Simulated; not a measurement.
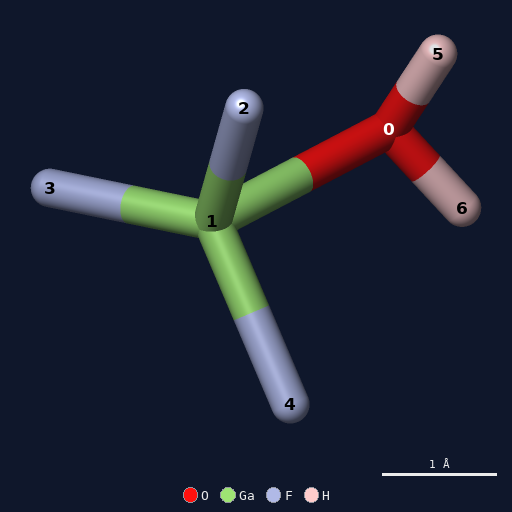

Starting geometry of the run. Atoms are numbered from 0, in the order of the input.

Input:

```yaml
crystal:
  periodic: [false, false, false]
  atoms:
    - {symbol: O, position_ang: [-0.917142, 0.631427, 0.382072]}
    - {symbol: Ga, position_ang: [0.496060, -0.591956, -0.441710]}
    - {symbol: F, position_ang: [0.952924, -1.289512, 1.100068]}
    - {symbol: F, position_ang: [-0.333994, -1.602763, -1.586139]}
    - {symbol: F, position_ang: [1.453454, 0.741424, -1.056461]}
    - {symbol: H, position_ang: [-0.925591, 0.494024, 1.338273]}
    - {symbol: H, position_ang: [-0.664410, 1.549355, 0.218297]}
basis:
  gaussian: {orbitals: "6-31G*"}
hamiltonian: {xc: {name: PBE}, dispersion: d3bjatm}
md: {timestep: 2 fs, n_steps: 20, ensemble: nvt_langevin, temperature: 300, initial_velocities: maxwell_boltzmann, friction: 0.01, seed: 3}
```

It was started with:

```sh
dft run in.yaml --threads 4 --pin off --events-out ev --progress --plain --max-ram 10444MiB
```

What the program printed (its end):

```
mean field -62586.30498917 eV, -2300.0042858306 hartree, gradient 9.8e-6 eV, S^2 0.000000; 0 other end points of the search recorded, 0 dependent functions left out
the calculation of the forces begins
reference -62586.30504587 eV, -2300.0042879146 hartree; 34, 34 occupied and 65, 65 virtual orbitals, 1003 factors
md step    19: t =    38.00 fs  T =   210.0 K  F+E_penalty+E_count = -62586.39617636 eV  E_kin = 0.190048 eV  (28 SCF iters, 3 dispersion substeps)
these checks for a lower state are left out or cut short: starts, cluster_reference, orbital_swaps, neighbouring_geometries, increment
1003 factors; their error is unknown
mean field -62586.21203564 eV, -2300.0008698515 hartree, gradient 5.1e-6 eV, S^2 0.000000; 0 other end points of the search recorded, 0 dependent functions left out
the calculation of the forces begins
reference -62586.21209215 eV, -2300.0008719281 hartree; 34, 34 occupied and 65, 65 virtual orbitals, 1003 factors
1003 factors; their error is unknown
mean field -62586.21203564 eV, -2300.0008698515 hartree, gradient 5.0e-6 eV, S^2 0.000000; 1 other end points of the search recorded, 0 dependent functions left out
the calculation of the forces begins
reference -62586.21209215 eV, -2300.0008719281 hartree; 34, 34 occupied and 65, 65 virtual orbitals, 1003 factors
md step    20: t =    40.00 fs  T =   168.4 K  F+E_penalty+E_count = -62586.30289343 eV  E_kin = 0.152364 eV  (27 SCF iters, 3 dispersion substeps)
Total energy: -62586.30294994 eV, -2300.0042108905 hartree
Atom 0 at    -0.948654     0.750814     0.450478 Å, force     2.301584     1.282785    -0.254627 eV/Å
Atom 1 at     0.473301    -0.663395    -0.427341 Å, force     0.246666     0.643751    -0.835324 eV/Å
Atom 2 at     1.073291    -1.279384     1.114225 Å, force    -0.318856    -0.160960     0.018195 eV/Å
Atom 3 at    -0.362221    -1.578909    -1.701503 Å, force     0.278332     0.275283     0.649312 eV/Å
Atom 4 at     1.544062     0.698270    -0.960106 Å, force    -0.656640    -0.469326     0.283262 eV/Å
Atom 5 at    -0.939953     0.370615     1.362295 Å, force     0.102022     0.279789     0.051712 eV/Å
Atom 6 at    -0.188361     1.503164     0.445009 Å, force    -1.953110    -1.851321     0.087471 eV/Å
Dipole moment:    -0.366663     0.433896     0.598350 e Å
```

The run converged.

The run behind this (7 atoms in its input) took 20 s of wall time on 4 threads of Arm Neoverse V2. The host was shared, and the program was a development build.
